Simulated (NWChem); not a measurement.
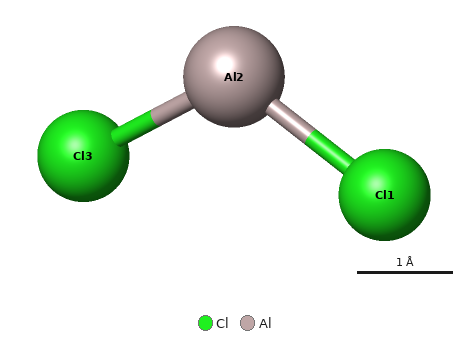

Figure 1. The structure (ball-and-stick view, seen at a tilt; atoms are numbered from 1 in the order of the input). Sticks mark near contacts.

# GW calculation of AlCl2 (part 1 of 3)

- system: AlCl2, multiplicity 2, SMILES [Cl][Al][Cl]
- method: G0W0 (BLYP)/STO-6G, UKS, ZORA (NWChem 7.3.0)

The geometry comes from this level: PBE0-D4/def2-TZVP.

Input file:
```
start struct
memory total 2200 mb
geometry units atomic noautoz
 Cl  2.59799548  1.64084919  1.58491330
 Al -0.81655066  0.98398039 -0.33485947
 Cl -1.80204283 -2.74728384 -1.27499822
end
basis "ao basis" spherical
 * library STO-6G
end
basis "ri basis" spherical bse
 * library def2-universal-JKFIT
end
relativistic
 zora on
end
dft
 xc becke88 lyp
 mult 2
 grid fine
 direct
 maxiter 150
 mulliken
end
gw
 method cdgw
 states alpha occ 2 vir 2
 states beta occ 2 vir 2
 rpa
end
task dft gw
```

Run on 1 thread of Intel Xeon (Sapphire Rapids), 64 GiB of memory available, shared host.

Command:
```bash
nwchem struct.nw > struct.out
```

The program's output:
```
Northwest Computational Chemistry Package (NWChem) 7.3.0
             --------------------------------------------------------

           Job information
           ---------------

    nwchem branch   = 7.3.0
    use scalapack   = T
    input           = struct.nw
    prefix          = struct.
    data base       = ./struct.db
    status          = startup
    nproc           =        1

           Memory information
           ------------------

    heap     =     72089596 doubles =      550.0 Mbytes
    stack    =     72089601 doubles =      550.0 Mbytes
    global   =    144179200 doubles =     1100.0 Mbytes (distinct from heap & stack)
    total    =    288358397 doubles =     2200.0 Mbytes
    verify   = yes
    hardfail = no

           Directory information
           ---------------------

  0 permanent = .
  0 scratch   = .

                                NWChem Input Module
                                -------------------

 C2V symmetry detected

                             Geometry "geometry" -> ""
                             -------------------------

 Output coordinates in a.u. (scale by  1.000000000 to convert to a.u.)

  No.       Tag          Charge          X              Y              Z
 ---- ---------------- ---------- -------------- -------------- --------------
    1 Cl                  17.0000    -3.42034876     0.00000000     0.55855724
    2 Al                  13.0000     0.00000000     0.00000000    -1.46084201
    3 Cl                  17.0000     3.42034876     0.00000000     0.55855724

      Atomic Mass
      -----------

      Cl                34.968850
      Al                26.981540

 Effective nuclear repulsion energy (a.u.)     153.5261948496

            Nuclear Dipole moment (a.u.)
            ----------------------------
        X                 Y               Z
 ---------------- ---------------- ----------------
     0.0000000000     0.0000000000     0.0000000000

      Symmetry information
      --------------------

 Group name             C2v
 Group number             16
 Group order               4
 No. of unique centers     2

      Symmetry unique atoms

     1    2

            XYZ format geometry
            -------------------
     3
 geometry
 Cl                   -1.80997075     0.00000000     0.29557578
 Al                    0.00000000     0.00000000    -0.77304435
 Cl                    1.80997075     0.00000000     0.29557578

 ==============================================================================
                                internuclear distances
 ------------------------------------------------------------------------------
       center one      |      center two      | atomic units |       a.u.
 ------------------------------------------------------------------------------
    2 Al               |   1 Cl               |     3.97200  |     3.97200
    3 Cl               |   2 Al               |     3.97200  |     3.97200
 ------------------------------------------------------------------------------
                         number of included internuclear distances:          2
 ==============================================================================

 ==============================================================================
                                 internuclear angles
 ------------------------------------------------------------------------------
        center 1       |       center 2       |       center 3       |  degrees
 ------------------------------------------------------------------------------
    1 Cl               |   2 Al               |   3 Cl               |   118.88
 ------------------------------------------------------------------------------
                            number of included internuclear angles:          1
 ==============================================================================

 Summary of "ao basis" -> "" (spherical)
 ------------------------------------------------------------------------------
       Tag                 Description            Shells   Functions and Types
 ---------------- ------------------------------  ------  ---------------------
 *                           STO-6G                   on all atoms

 Summary of "ri basis" -> "" (spherical)
 ------------------------------------------------------------------------------
       Tag                 Description            Shells   Functions and Types
 ---------------- ------------------------------  ------  ---------------------
 *                    def2-universal-JKFIT            on all atoms

                                 NWChem GW Module
                                 ----------------

                                 NWChem DFT Module
                                 -----------------

                      Basis "ao basis" -> "ao basis" (spherical)
                      -----
  [basis functions not shown]

 Summary of "ao basis" -> "ao basis" (spherical)
 ------------------------------------------------------------------------------
       Tag                 Description            Shells   Functions and Types
 ---------------- ------------------------------  ------  ---------------------
 Cl                          STO-6G                  5        9   3s2p
 Al                          STO-6G                  5        9   3s2p

 Summary of "ao basis" -> "ao basis" (spherical)
 ------------------------------------------------------------------------------
       Tag                 Description            Shells   Functions and Types
 ---------------- ------------------------------  ------  ---------------------
 Cl                          STO-6G                  5        9   3s2p
 Al                          STO-6G                  5        9   3s2p

      Symmetry analysis of basis
      --------------------------

        a1         12
        a2          2
        b1          9
        b2          4

  Caching 1-el integrals

            General Information
            -------------------
          SCF calculation type: DFT
          Wavefunction type:  spin polarized.
          No. of atoms     :     3
          No. of electrons :    47
           Alpha electrons :    24
            Beta electrons :    23
          Charge           :     0
          Spin multiplicity:     2
          Use of symmetry is: on ; symmetry adaption is: on
          Maximum number of iterations: 150
          This is a Direct SCF calculation.
          AO basis - number of functions:    27
                     number of shells:    15
          Convergence on energy requested:  1.00D-06
          Convergence on density requested:  1.00D-05
          Convergence on gradient requested:  5.00D-04

              XC Information
              --------------
                    Becke 1988 Exchange Functional  1.000
              Lee-Yang-Parr Correlation Functional  1.000

             Grid Information
             ----------------
          Grid used for XC integration:  fine
          Radial quadrature: Mura-Knowles
          Angular quadrature: Lebedev.
          Tag              B.-S. Rad. Rad. Pts. Rad. Cut. Ang. Pts.
          ---              ---------- --------- --------- ---------
          Cl                  1.00      123          10.0       770
          Al                  1.25      123           8.0       770
          Grid pruning is: on
          Number of quadrature shells:   246
          Spatial weights used:  Erf1

          Convergence Information
          -----------------------
          Convergence aids based upon iterative change in
          total energy or number of iterations.
          Levelshifting, if invoked, occurs when the
          HOMO/LUMO gap drops below (HL_TOL):  1.00D-02
          DIIS, if invoked, will attempt to extrapolate
          using up to (NFOCK): 10 stored Fock matrices.

                    Damping( 0%)  Levelshifting(0.5)       DIIS
                  --------------- ------------------- ---------------
          dE  on:    start            ASAP                start
          dE off:    2 iters        150 iters           150 iters

      Screening Tolerance Information
      -------------------------------
          Density screening/tol_rho:  1.00D-10
          AO Gaussian exp screening on grid/accAOfunc:  14
          CD Gaussian exp screening on grid/accCDfunc:  20
          XC Gaussian exp screening on grid/accXCfunc:  20
          Schwarz screening/accCoul:  1.00D-08

 dft: using ZORA

      Superposition of Atomic Density Guess
      -------------------------------------

 Sum of atomic energies:       -1156.73988968
          Performing ZORA calculations
          ----------------------------

 Read atomic ZORA corrections from ./struct.zora_sf

 dft_zora_read: failed to open./struct.zora_sf
       Generating atomic ZORA corrections
       ----------------------------------

 In dft_scf:: zora:Knucl= F

 Grid_pts file          = ./struct.gridpts.0
 Record size in doubles =  12289        No. of grid_pts per rec  =   3070
 Max. records in memory =     69        Max. recs in file   = *********

 Wrote atomic ZORA corrections to ./struct.zora_sf

      Superposition of Atomic Density Guess
      -------------------------------------

 Sum of atomic energies:       -1156.73988968

      Non-variational initial energy
      ------------------------------

 Total energy =   -1156.637966
 1-e energy   =   -1913.514773
 2-e energy   =     603.350612
 HOMO         =       0.025170
 LUMO         =       0.383205

   Symmetry analysis of molecular orbitals - initial alpha
   -------------------------------------------------------

  Numbering of irreducible representations:

     1 a1          2 a2          3 b1          4 b2

  Orbital symmetries:

     1 a1          2 b1          3 a1          4 a1          5 b1
     6 a1          7 b1          8 b2          9 b1         10 a1
    11 a2         12 a1         13 b1         14 a1         15 b2
    16 a1         17 b1         18 a1         19 b1         20 a1
    21 b2         22 a2         23 b1         24 a1         25 b2
    26 a1         27 b1

   Symmetry analysis of molecular orbitals - initial beta
   ------------------------------------------------------

  Numbering of irreducible representations:

     1 a1          2 a2          3 b1          4 b2

  Orbital symmetries:

     1 a1          2 b1          3 a1          4 a1          5 b1
     6 a1          7 b1          8 b2          9 b1         10 a1
    11 a2         12 a1         13 b1         14 a1         15 b2
    16 a1         17 b1         18 a1         19 b1         20 a1
    21 b2         22 a2         23 b1         24 a1         25 b2
    26 a1         27 b1

   Time after variat. SCF:      1.0

     ---------------------------------------------
      Total Density - Mulliken Population Analysis
     ---------------------------------------------

    Atom       Charge   Shell Charges
 -----------   ------   -------------------------------------------------------
    1 Cl  17    17.70   2.00  2.00  6.00  1.98  5.73
    2 Al  13    11.59   2.00  1.99  5.77  1.25  0.58
    3 Cl  17    17.70   2.00  2.00  6.00  1.98  5.73

     --------------------------------------------
      Spin Density - Mulliken Population Analysis
     --------------------------------------------

    Atom       Charge   Shell Charges
 -----------   ------   -------------------------------------------------------
    1 Cl  17     0.12   0.00  0.00  0.00  0.01  0.11
    2 Al  13     0.77   0.00  0.01  0.00  0.65  0.11
    3 Cl  17     0.12   0.00  0.00  0.00  0.01  0.11
   Time prior to 1st pass:      1.0

           Memory utilization after 1st SCF pass:
           Heap Space remaining (MW):       37.69            37685004
          Stack Space remaining (MW):       72.09            72087716

   convergence    iter        energy       DeltaE   RMS-Dens  Diis-err    time
 ---------------- ----- ----------------- --------- --------- ---------  ------
 d= 0,ls=0.0,diis     1  -1163.3842946024 -1.32D+03  4.75D-02  6.47D-02     1.3
                                                     5.32D-02  7.24D-02
 d= 0,ls=0.0,diis     2  -1163.1680650288  2.16D-01  2.46D-02  3.11D-01     1.6
                                                     3.51D-02  3.68D-01
 d= 0,ls=0.0,diis     3  -1163.4841910674 -3.16D-01  1.10D-03  3.05D-04     1.9
                                                     1.62D-03  3.49D-04
 d= 0,ls=0.0,diis     4  -1163.4845979463 -4.07D-04  9.44D-05  2.19D-06     2.2
                                                     1.25D-04  3.18D-06
 d= 0,ls=0.0,diis     5  -1163.4846037772 -5.83D-06  2.87D-05  5.92D-08     2.5
                                                     1.25D-05  4.72D-08
 d= 0,ls=0.0,diis     6  -1163.4846038413 -6.41D-08  5.99D-07  4.85D-11     2.8
                                                     1.02D-06  6.87D-11
(nogshift,skip_gshiftAOev,done_Fji)=( 1,F,F)

         Total DFT energy =    -1163.484603841312
      One electron energy =    -1917.564233508876
           Coulomb energy =      676.095995453325
    Exchange-Corr. energy =      -75.542560635366
 Nuclear repulsion energy =      153.526194849604

       Scaling correction =        1.740431430814

 Numeric. integr. density =       46.999999941827

     Total iterative time =      1.8s
```

Run time: the NWChem run behind this (3 atoms in its input) took 4.5 s (wall time) on one thread of Intel Xeon Platinum 8488C (Sapphire Rapids). The machine was shared with other jobs, which can slow a run.
